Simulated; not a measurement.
# Dielectric response of RbBr (001) films, part 2 of 5

Aim: the electronic and static ε of rocksalt RbBr (001) from films of several thicknesses in a field.

Plane-wave DFT, PBE, built-in PAW (set soft_1); PAW set soft_1 (the session's first sound run).

So far. Step 2 (Relaxing the film, 6 atoms, units 3): The gap is 4.25 eV, with the valence edge 5.81 eV and the conduction edge 1.56 eV under the upper vacuum level.

## 3. The relaxed film, single point, 6 atoms, units 3

The film was relaxed beforehand; a single point on the relaxed positions gives its levels and potential.

input.yaml

```yaml
crystal:
  lattice:
    - [4.87196572, 0.0, 0.0]
    - [0.0, 4.87196572, 0.0]
    - [0.0, 0.0, 24.89]
  atoms:
    - { symbol: Rb, position: [0.5, 0.5, 0.3600700039] }
    - { symbol: Br, position: [0.0, 0.0, 0.3583068554] }
    - { symbol: Rb, position: [0.0, 0.0, 0.500000002] }
    - { symbol: Br, position: [0.5, 0.5, 0.499999997] }
    - { symbol: Rb, position: [0.5, 0.5, 0.6399299979] }
    - { symbol: Br, position: [0.0, 0.0, 0.6416931437] }
kpoints:
  mp_grid: { grid: [6, 6, 1] }
hamiltonian:
  xc: pbe
  pseudopotentials: { kind: paw, paw: { folder: soft_1 } }
scf:
  occupations: { method: fixed }
  convergence: { dr2_threshold: 1.0e-09 }
efield:
  axis: 3
  dipole_correction: true
  ramp_position: 0.97
  ramp_width: 0.06
output:
  eigenvalues: true
  write_potential: true
  write_density: true
  volumetric_format: npy
```

On the command line:

```bash
$ dft run input.yaml --threads 4 --pin off --max-ram 8192MiB --backend cpu --events-out ev --progress --plain --runs-dir out
```

Numbers of over 12 decimals in the logs are rounded to 6 here.

Output:

```text
[...]
Crystal: 6 atoms, lattice volume = 590.790 Å³
Basis set: ecut = 420 eV, 11543 PW (Γ)
Bands: 30, of which v1, the nominal top of the filled ones, is band 24 counted from 1 (23 counted from 0)
Symmetry: 8 space group operations
k-points: 10 of 36
[...]
SCF iter   1: F=—  HF=-18163.128257 eV  |F-HF|=—  |Δ(HF+E_count)|=         —  Δρ=1.29e-2  dr2=3.24e0  ethr=3.10e-3  p=0.000 e·Å  D=2.13e-14 V/Å  ΔV_dip=-0.00 eV  dr2_dipole=1.30e-8  V_vac-E_F(+/−)=8.74/8.74 eV  ⟨swp⟩=5.6  Hψ=1164  notcnv=0  defer=31
[...]
SCF iter   9: F=-18162.029734 eV  HF=-18162.029734 eV  |F-HF|=1.46e-10  |Δ(HF+E_count)|=   1.14e-8  Δρ=2.29e-7  dr2=2.92e-10  ethr=2.08e-12  p=-0.000 e·Å  D=-8.58e-8 V/Å  ΔV_dip=0.00 eV  dr2_dipole=2.64e-13  V_vac-E_F(+/−)=5.81/5.81 eV  ⟨swp⟩=13.9  Hψ=1551  notcnv=0
SCF 1 converged in 9 iterations: F = -18162.029734 eV  dr2 = 2.92e-10
[...]
SCF converged after 9 iterations
Free energy (F): -18162.029734 eV
[...]
Internal energy: -18162.029734 eV  (E = F + TS)
E sigma→0 (E₀):  -18162.029734 eV
Fermi energy:    -2.885608 eV
Dipole field:    D = 0.000000 V/Å  (p = 0.000001 e·Å, saw-weighted, corrected)
Work function:   Φ+ = 5.8146 eV   Φ− = 5.8146 eV
[...]
--- Band table (eV; the first three rows and the last of 10) ---
  k-point 0: bands = [... 20 lower, -2.9062, -2.9062, -2.8856, -2.8856, 1.3667, 1.8451, 2.5879, 2.8362, ... 2 higher]
  k-point 1: bands = [... 20 lower, -3.0767, -2.9852, -2.9704, -2.9540, 1.7196, 2.1051, 2.8073, 3.1623, ... 2 higher]
  k-point 2: bands = [... 20 lower, -3.1068, -3.0937, -3.0845, -3.0213, 2.4942, 2.7004, 3.3491, 3.8262, ... 2 higher]
  k-point 9: bands = [... 20 lower, -3.1022, -3.1022, -3.0792, -2.9430, 2.9682, 2.9682, 3.8310, 3.8310, ... 2 higher]
```

Elapsed: 5.8 s, on 4 threads of Arm Neoverse V1, shared host; peak memory 0.82 GiB.

Numbers from this step:

```
dipole along the normal : 1.03e-6 e·Å
```

Running mean over 3.445 Å of the planar mean; the ramp of the sawtooth is left out. The electron's electrostatic potential energy less the highest filled level by z:

```csv
z (Å),electron's electrostatic potential energy less the highest filled level (eV)
4,5.81
5,5.81
6,5.71
7,3.95
8,0.503
9,0.149
10,0.221
11,0.332
12,0.130
13,0.135
14,0.359
15,0.195
16,0.155
17,0.651
18,4.38
19,5.74
20,5.81
21,5.81
```

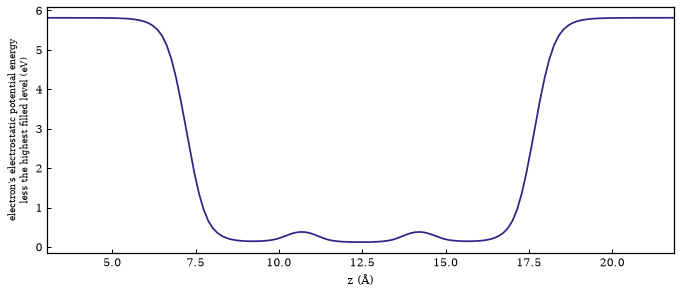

Electron's electrostatic potential energy less the highest filled level against z.

The gap is 4.25 eV, with the valence edge 5.81 eV and the conduction edge 1.56 eV under the upper vacuum level.

## 4. Single point, 6 atoms, units 3, field 0.1 V/Å

A sawtooth potential applies the field, turning back in the middle of the vacuum. With the dipole correction the typed value is the field outside the slab. The induced dipole is small, so the SCF threshold is tight.

input.yaml: that of step 3 with these lines changed.

```diff
@@ -19,3 +19,3 @@
   occupations: { method: fixed }
-  convergence: { dr2_threshold: 1.0e-09 }
+  convergence: { dr2_threshold: 1.0e-10 }
 efield:
@@ -25,4 +25,4 @@
   ramp_width: 0.06
+  amplitude: 0.1
 output:
-  eigenvalues: true
   write_potential: true
```

Output:

```text
[...]
Crystal: 6 atoms, lattice volume = 590.790 Å³
Basis set: ecut = 420 eV, 11543 PW (Γ)
Bands: 30, of which v1, the nominal top of the filled ones, is band 24 counted from 1 (23 counted from 0)
Symmetry: 8 space group operations
k-points: 10 of 36
[...]
SCF iter   1: F=—  HF=-18163.135331 eV  |F-HF|=—  |Δ(HF+E_count)|=         —  Δρ=1.29e-2  dr2=3.24e0  ethr=3.10e-3  p=0.133 e·Å  D=4.07e-2 V/Å  ΔV_dip=-1.01 eV  dr2_dipole=2.01e-3  V_vac-E_F(+/−)=9.33/8.08 eV  ⟨swp⟩=5.7  Hψ=1172  notcnv=0  defer=29
[...]
SCF iter  10: F=-18162.033973 eV  HF=-18162.033973 eV  |F-HF|=1.31e-10  |Δ(HF+E_count)|=   1.82e-9  Δρ=1.54e-7  dr2=8.21e-11  ethr=1.00e-12  p=0.085 e·Å  D=2.60e-2 V/Å  ΔV_dip=-0.65 eV  dr2_dipole=8.01e-14  V_vac-E_F(+/−)=6.46/4.84 eV  ⟨swp⟩=15.5  Hψ=1633  notcnv=0
SCF 1 converged in 10 iterations: F = -18162.033973 eV  dr2 = 8.21e-11
[...]
SCF converged after 10 iterations
[...]
Free energy (F): -18162.033973 eV
[...]
Internal energy: -18162.033973 eV  (E = F + TS)
E sigma→0 (E₀):  -18162.033973 eV
Fermi energy:    -2.758783 eV
Dipole field:    D = 0.025967 V/Å  (p = 0.084780 e·Å, saw-weighted, corrected)
Work function:   not extracted (applied field tilts the vacuum); planar V_es + V_field profile in the machine report
[...]
--- Band table (eV; the first three rows and the last of 10) ---
  k-point 0: bands = [... 20 lower, -3.0236, -2.9299, -2.7588, -2.7588, 1.2984, 1.8591, 2.4840, 2.8152, ... 2 higher]
  k-point 1: bands = [... 20 lower, -3.0923, -2.9495, -2.9149, -2.8244, 1.6236, 2.1411, 2.7150, 3.1193, ... 2 higher]
  k-point 2: bands = [... 20 lower, -3.2255, -3.1736, -2.9502, -2.9276, 2.3172, 2.8220, 3.2945, 3.6398, ... 2 higher]
  k-point 9: bands = [... 20 lower, -3.1681, -2.9985, -2.9985, -2.8557, 2.9523, 2.9523, 3.7810, 3.8252, ... 2 higher]
```

Run time: 6.1 s. Hardware: 4 threads; peak memory 0.79 GiB; 23 s of CPU time.

Numbers from this step:

```
gap on the k-mesh       : 4.057 eV
dipole along the normal : 0.08478 e·Å
```

The dipole is 0.0848 e·Å, and the gap on the mesh 4.057 eV.

## 5. Single point, 6 atoms, units 3, field -0.1 V/Å

input.yaml: that of step 4 with these lines changed.

```diff
@@ -25,3 +25,3 @@
   ramp_width: 0.06
-  amplitude: 0.1
+  amplitude: -0.1
 output:
```

Output:

```text
[...]
Crystal: 6 atoms, lattice volume = 590.790 Å³
Basis set: ecut = 420 eV, 11543 PW (Γ)
Bands: 30, of which v1, the nominal top of the filled ones, is band 24 counted from 1 (23 counted from 0)
Symmetry: 8 space group operations
k-points: 10 of 36
[...]
k-point 0: bands = [... 20 lower, -3.0236, -2.9299, -2.7588, -2.7588, 1.2984, 1.8591, 2.4840, 2.8152, ... 2 higher]
  k-point 1: bands = [... 20 lower, -3.0923, -2.9495, -2.9149, -2.8244, 1.6236, 2.1411, 2.7150, 3.1193, ... 2 higher]
  k-point 2: bands = [... 20 lower, -3.2255, -3.1736, -2.9502, -2.9276, 2.3172, 2.8220, 3.2945, 3.6398, ... 2 higher]
  k-point 9: bands = [... 20 lower, -3.1681, -2.9985, -2.9985, -2.8557, 2.9523, 2.9523, 3.7810, 3.8252, ... 2 higher]
[key lines of the parts left out:]
SCF converged after 10 iterations
Free energy (F): -18162.033973 eV
Fermi energy:    -2.758783 eV
Dipole field:    D = -0.025967 V/Å  (p = -0.084780 e·Å, saw-weighted, corrected)
```

Run time: 6.2 s. Hardware: 4 threads; peak memory 0.8 GiB; 24 s of CPU time.

The dipole is -0.0848 e·Å, and the gap on the mesh 4.057 eV.

## 6. Response with the atoms held, 6 atoms, units 3

This step: plane-wave DFT, PBE, built-in PAW (set soft_1); response to a field along the normal, atoms held; PAW set soft_1.

The two fields give this film's response with the atoms held: the electronic part.

This step gave:

```yaml
equivalent_conductor_thickness_p_eps_0ae: 6.463 Å
distance_between_the_outer_atoms: 7.053 Å
thickness: 10.34 Å
```

Local field over the applied field, running mean. From the potentials at -0.1 and 0.1 V/Å; running mean over 3.445 Å, taken twice. Table of local field over applied field by z:

```csv
z (Å),local field over applied field
5,0.961
6,0.868
7,0.716
8,0.557
9,0.446
10,0.402
11,0.396
12,0.397
13,0.397
14,0.396
15,0.404
16,0.455
17,0.573
18,0.735
19,0.881
20,0.967
```

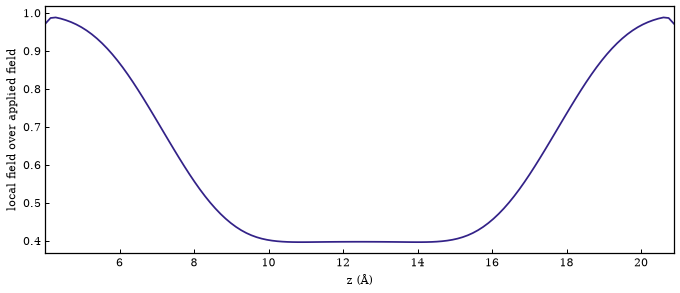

Local field over applied field, plotted against z.

Electrons, planar mean, per unit field. The induced electron density by z:

```csv
z (Å),induced electron density (e/Å³ per V/Å)
5,2.8e-5
6,2.2e-4
7,0.00127
8,0.00337
9,6.0e-6
10,-0.00295
11,0.00141
12,0.00134
13,-0.00198
14,-9.0e-4
15,0.00310
16,-1.2e-4
17,-0.00339
18,-0.00106
19,-1.8e-4
20,-2.3e-5
```

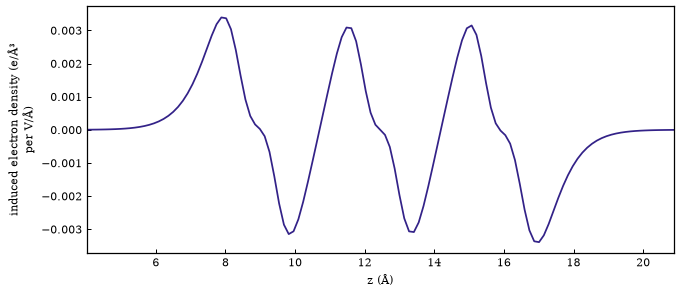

Induced electron density against z.

By hand: between -0.1 and 0.1 V/Å the dipole changes by 0.1696 e·Å, a slope of 0.8478 e·Å²/V. A perfect conductor of thickness t has p = ε₀AEt, so t = 180.95 × 0.8478 / 23.736 = 6.46 Å (e/ε₀ = 180.95 V·Å, A in Å²).

The induced dipole is that of a conductor 6.46 Å thick.

## 7. Relaxing in the field, 6 atoms, field 0.05 V/Å

This step: plane-wave DFT, PBE, built-in PAW (set soft_1); PAW set soft_1.

Now the atoms may follow the field. A weak field makes forces of meV/Å to tens of meV/Å, so the force tolerance is set well below the usual one.

input.yaml: that of step 5 with these lines changed.

```diff
@@ -25,3 +25,6 @@
   ramp_width: 0.06
-  amplitude: -0.1
+  amplitude: 0.05
+relax:
+  f_tol: 0.0006
+  max_steps: 70
 output:
```

Output:

```text
[...]
Crystal: 6 atoms, lattice volume = 590.790 Å³
Basis set: ecut = 420 eV, 11543 PW (Γ), exchange–correlation on 72×72×360 points (8 copies of the dense FFT grid, shifted against one another)
Bands: 30, of which v1, the nominal top of the filled ones, is band 24 counted from 1 (23 counted from 0)
Symmetry: 8 space group operations
k-points: 10 of 36
[...]
SCF iter   1: F=—  HF=-18163.129651 eV  |F-HF|=—  |Δ(HF+E_count)|=         —  Δρ=1.29e-2  dr2=3.24e0  ethr=3.10e-3  p=0.066 e·Å  D=2.04e-2 V/Å  ΔV_dip=-0.51 eV  dr2_dipole=4.98e-4  V_vac-E_F(+/−)=9.04/8.41 eV  ⟨swp⟩=5.7  Hψ=1168  notcnv=0  defer=31
[...]
SCF iter  10: F=-18162.030782 eV  HF=-18162.030782 eV  |F-HF|=2.40e-10  |Δ(HF+E_count)|=   1.51e-9  Δρ=1.50e-7  dr2=7.71e-11  ethr=1.00e-12  p=0.042 e·Å  D=1.30e-2 V/Å  ΔV_dip=-0.32 eV  dr2_dipole=2.55e-14  V_vac-E_F(+/−)=6.14/5.33 eV  ⟨swp⟩=7.7  Hψ=1766  notcnv=0
SCF 1 converged in 10 iterations: F = -18162.030782 eV  dr2 = 7.71e-11
[...]
relax step   1: F+E_penalty+E_count = -18162.03078191 eV  Δ(F+E_penalty+E_count) = +0.000e0 eV  max|allowed force component| = 2.307e-2 eV/Å  Δτ_max = 0.0000 Å  (10 SCF iters, accepted)
[...]
SCF iter   7: F=-18162.031285 eV  HF=-18162.031285 eV  |F-HF|=1.02e-10  |Δ(HF+E_count)|=  8.00e-10  Δρ=1.23e-7  dr2=5.84e-11  ethr=1.00e-12  p=0.058 e·Å  D=1.76e-2 V/Å  ΔV_dip=-0.44 eV  dr2_dipole=5.42e-14  V_vac-E_F(+/−)=6.11/5.42 eV  ⟨swp⟩=7.0  Hψ=1707  notcnv=0
SCF 2 converged in 7 iterations: F = -18162.031285 eV  dr2 = 5.84e-11
relax step   2: F+E_penalty+E_count = -18162.03128456 eV  Δ(F+E_penalty+E_count) = -5.027e-4 eV  max|allowed force component| = 1.145e-2 eV/Å  Δτ_max = 0.0087 Å  (7 SCF iters, accepted)
SCF iter   1: F=—  HF=-18162.031348 eV  |F-HF|=—  |Δ(HF+E_count)|=         —  Δρ=3.76e-5  dr2=8.23e-5  ethr=1.02e-6  p=0.058 e·Å  D=1.76e-2 V/Å  ΔV_dip=-0.44 eV  dr2_dipole=5.41e-5  V_vac-E_F(+/−)=6.12/5.42 eV  ⟨swp⟩=3.1  Hψ=593  notcnv=0  defer=40
[...]
SCF iter   7: F=-18162.031356 eV  HF=-18162.031356 eV  |F-HF|=7.28e-12  |Δ(HF+E_count)|=  1.75e-10  Δρ=5.82e-8  dr2=9.69e-12  ethr=1.00e-12  p=0.065 e·Å  D=2.00e-2 V/Å  ΔV_dip=-0.50 eV  dr2_dipole=2.11e-14  V_vac-E_F(+/−)=6.10/5.47 eV  ⟨swp⟩=6.0  Hψ=1490  notcnv=0
SCF 3 converged in 7 iterations: F = -18162.031356 eV  dr2 = 9.69e-12
relax step   3: F+E_penalty+E_count = -18162.03135574 eV  Δ(F+E_penalty+E_count) = -7.119e-5 eV  max|allowed force component| = 6.942e-4 eV/Å  Δτ_max = 0.0035 Å  (7 SCF iters, accepted)
SCF iter   1: F=—  HF=-18162.031307 eV  |F-HF|=—  |Δ(HF+E_count)|=         —  Δρ=3.64e-6  dr2=3.74e-7  ethr=1.07e-8  p=0.065 e·Å  D=2.00e-2 V/Å  ΔV_dip=-0.50 eV  dr2_dipole=1.08e-12  V_vac-E_F(+/−)=6.10/5.47 eV  ⟨swp⟩=2.0  Hψ=540  notcnv=0  defer=30
[...]
SCF iter   4: F=-18162.031356 eV  HF=-18162.031356 eV  |F-HF|=6.18e-11  |Δ(HF+E_count)|=   1.41e-9  Δρ=1.40e-7  dr2=8.32e-11  ethr=1.00e-12  p=0.065 e·Å  D=2.00e-2 V/Å  ΔV_dip=-0.50 eV  dr2_dipole=6.88e-14  V_vac-E_F(+/−)=6.10/5.47 eV  ⟨swp⟩=6.0  Hψ=1877  notcnv=0
SCF 4 converged in 4 iterations: F = -18162.031356 eV  dr2 = 8.32e-11
relax step   4: F+E_penalty+E_count = -18162.03135602 eV  Δ(F+E_penalty+E_count) = -2.762e-7 eV  max|allowed force component| = 1.518e-4 eV/Å  Δτ_max = 0.0004 Å  (4 SCF iters, accepted)
NSCF: frozen V_eff on 10 k-points
[...]
SCF converged after 4 iterations
[...]
Free energy (F): -18162.031356 eV
[...]
Internal energy: -18162.031356 eV  (E = F + TS)
E sigma→0 (E₀):  -18162.031356 eV
Fermi energy:    -2.873610 eV
Dipole field:    D = 0.020020 V/Å  (p = 0.065362 e·Å, saw-weighted, corrected)
Work function:   not extracted (applied field tilts the vacuum); planar V_es + V_field profile in the machine report
[...]
--- Forces (eV/Å), atoms counted from 1 ---
  atom   1  Rb     0.00000000     0.00000000    -0.00013131
  atom   2  Br     0.00000000     0.00000000    -0.00011974
  atom   3  Rb     0.00000000     0.00000000     0.00013561
  atom   4  Br     0.00000000     0.00000000     0.00015170
  atom   5  Rb     0.00000000     0.00000000    -0.00005105
  atom   6  Br    -0.00000000     0.00000000     0.00001419
  max |Σ_I F_I| component: 6.13e-7 eV/Å
--- Band table (eV; the first three rows and the last of 10) ---
  k-point 0: bands = [... 20 lower, -2.9184, -2.9184, -2.8736, -2.8736, 1.3628, 1.8439, 2.5762, 2.8358, ... 2 higher]
  k-point 1: bands = [... 20 lower, -3.0641, -2.9838, -2.9827, -2.9407, 1.7138, 2.1051, 2.7970, 3.1597, ... 2 higher]
  k-point 2: bands = [... 20 lower, -3.1110, -3.1096, -3.0687, -3.0171, 2.4789, 2.7095, 3.3434, 3.7933, ... 2 higher]
  k-point 9: bands = [... 20 lower, -3.0967, -3.0967, -3.0824, -2.9402, 2.9679, 2.9679, 3.8312, 3.8312, ... 2 higher]
--- Relaxed structure (4 steps of the walk, 4 accepted, 0 SCFs on fresh bases) ---
  F+E_penalty+E_count = -18162.03135602 eV   max|allowed force component| = 1.518e-4 eV/Å
  atoms:
    - { symbol: Rb, position: [0.5, 0.5, 0.360495] }
    - { symbol: Br, position: [0, 0.0, 0.357801] }
    - { symbol: Rb, position: [0, 0.0, 0.500121] }
    - { symbol: Br, position: [0.5, 0.5, 0.499942] }
    - { symbol: Rb, position: [0.5, 0.5, 0.640403] }
    - { symbol: Br, position: [0, 0.0, 0.641238] }
```

The job ended after 15 s (4 threads; peak memory 0.79 GiB).

Relaxation path:

```csv
step,energy less that of the first step (eV),largest force component (eV/Å)
1,0.0000,0.0231
2,-0.0005,0.0114
3,-0.0006,0.0007
4,-0.0006,0.0002
```

The run keeps the 8 symmetry operations that it works with, so distortions that break them were not tested.

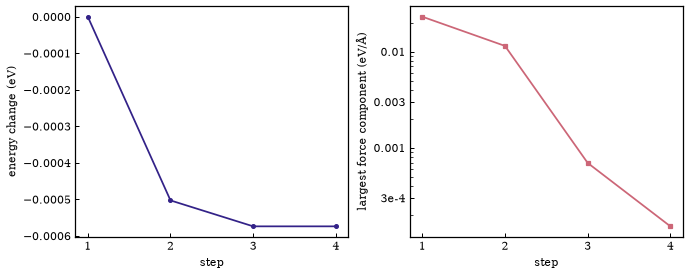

Energy and largest force along the relaxation.

The atoms that moved most (Å):

```csv
atom,dx,dy,dz,length
Br2,0.000,0.000,-0.013,0.013
Rb5,0.000,0.000,0.012,0.012
Br6,0.000,0.000,-0.011,0.011
Rb1,0.000,0.000,0.011,0.011
```

Final coordinates:

```xyz
6
Lattice="4.8720 0.0000 0.0000 0.0000 4.8720 0.0000 0.0000 0.0000 24.8900" Properties=species:S:1:pos:R:3
Rb    2.4360    2.4360    8.9727
Br    0.0000    0.0000    8.9057
Rb    0.0000    0.0000   12.4480
Br    2.4360    2.4360   12.4436
Rb    2.4360    2.4360   15.9396
Br    0.0000    0.0000   15.9604
```

This step gave:

```
gap on the k-mesh       : 4.236 eV
dipole along the normal : 0.06536 e·Å
```

The relaxation took 4 steps and lowered the energy by 5.7e-4 eV; the largest force on the free atoms ends at 1.5e-4 eV/Å.

The dipole is 0.0654 e·Å, and the gap on the mesh 4.236 eV.

## 8. Field on, atoms free, 6 atoms, field -0.05 V/Å

The opposite sign, again from the field-free geometry; the difference of the two cancels what relaxes without a field.

input.yaml: that of step 7 with these lines changed.

```diff
@@ -25,3 +25,3 @@
   ramp_width: 0.06
-  amplitude: 0.05
+  amplitude: -0.05
 relax:
```

Output:

```text
[...]
Crystal: 6 atoms, lattice volume = 590.790 Å³
Basis set: ecut = 420 eV, 11543 PW (Γ), exchange–correlation on 72×72×360 points (8 copies of the dense FFT grid, shifted against one another)
Bands: 30, of which v1, the nominal top of the filled ones, is band 24 counted from 1 (23 counted from 0)
Symmetry: 8 space group operations
k-points: 10 of 36
[...]
--- Relaxed structure (4 steps of the walk, 4 accepted, 0 SCFs on fresh bases) ---
  F+E_penalty+E_count = -18162.03135602 eV   max|allowed force component| = 1.518e-4 eV/Å
  atoms:
    - { symbol: Rb, position: [0.5, 0.5, 0.359597] }
    - { symbol: Br, position: [0, 0.0, 0.358762] }
    - { symbol: Rb, position: [0, 0.0, 0.499879] }
    - { symbol: Br, position: [0.5, 0.5, 0.500058] }
    - { symbol: Rb, position: [0.5, 0.5, 0.639505] }
    - { symbol: Br, position: [0, 0.0, 0.642199] }
[key lines of the parts left out:]
SCF converged after 4 iterations
Free energy (F): -18162.031356 eV
Fermi energy:    -2.873610 eV
Dipole field:    D = -0.020020 V/Å  (p = -0.065362 e·Å, saw-weighted, corrected)
```

It took 15 s on 4 threads; peak memory 0.8 GiB.

Step by step:

```csv
step,energy less that of the first step (eV),largest force component (eV/Å)
1,0.0000,0.0231
2,-0.0005,0.0114
3,-0.0006,0.0007
4,-0.0006,0.0002
```

Forces are held to the 8 operations that the run works with; a distortion that breaks them can't arise in this run.

The atoms that moved most (Å):

```csv
atom,dx,dy,dz,length
Br6,0.000,0.000,0.013,0.013
Rb1,0.000,0.000,-0.012,0.012
Br2,0.000,0.000,0.011,0.011
Rb5,0.000,0.000,-0.011,0.011
```

The relaxed structure:

```xyz
6
Lattice="4.8720 0.0000 0.0000 0.0000 4.8720 0.0000 0.0000 0.0000 24.8900" Properties=species:S:1:pos:R:3
Rb    2.4360    2.4360    8.9504
Br    0.0000    0.0000    8.9296
Rb    0.0000    0.0000   12.4420
Br    2.4360    2.4360   12.4464
Rb    2.4360    2.4360   15.9173
Br    0.0000    0.0000   15.9843
```

The relaxation took 4 steps and lowered the energy by 5.7e-4 eV; the largest force on the free atoms ends at 1.5e-4 eV/Å.

The dipole is -0.0654 e·Å, and the gap on the mesh 4.236 eV.

## 9. Response with the atoms relaxed, 6 atoms, units 3

This step: plane-wave DFT, PBE, built-in PAW (set soft_1); response to a field along the normal, atoms relaxed; PAW set soft_1.

The two relaxed runs give the static response.

This step gave:

```
equivalent conductor thickness p/(ε₀AE) : 9.966 Å
distance between the outer atoms        : 7.055 Å
```

Local field over the applied field, running mean. From the potentials at -0.05 and 0.05 V/Å; running mean over 3.445 Å, taken twice. Local field over applied field against z:

```csv
z (Å),local field over applied field
5,0.929
6,0.787
7,0.516
8,0.256
9,0.0266
10,0.0641
11,0.152
12,0.207
13,0.195
14,0.141
15,0.0604
16,0.0432
17,0.277
18,0.548
19,0.819
20,0.934
```

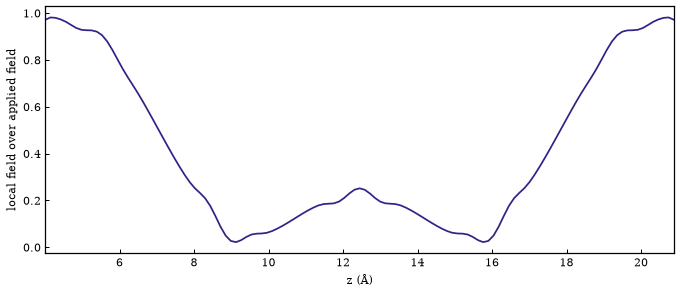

Local field over applied field against z.

The induced dipole is that of a conductor 9.97 Å thick.

(Part 2 of 5 ends here.)

[Logs are printed without paths, hosts, clocks, repeated set-up lines and the standing remarks that a program may print on its own settings, such as how far it seeks lower states.]

[Hosts, paths, dates, database ids (printed as entryN), source tags and the programs' standing remarks are cut or masked in the printed files.]

[Maps of the electrostatic potential energy from the program leave out the sawtooth potential of an applied field or a dipole correction, so their vacuum need not be flat; planar profiles and work functions include it.]
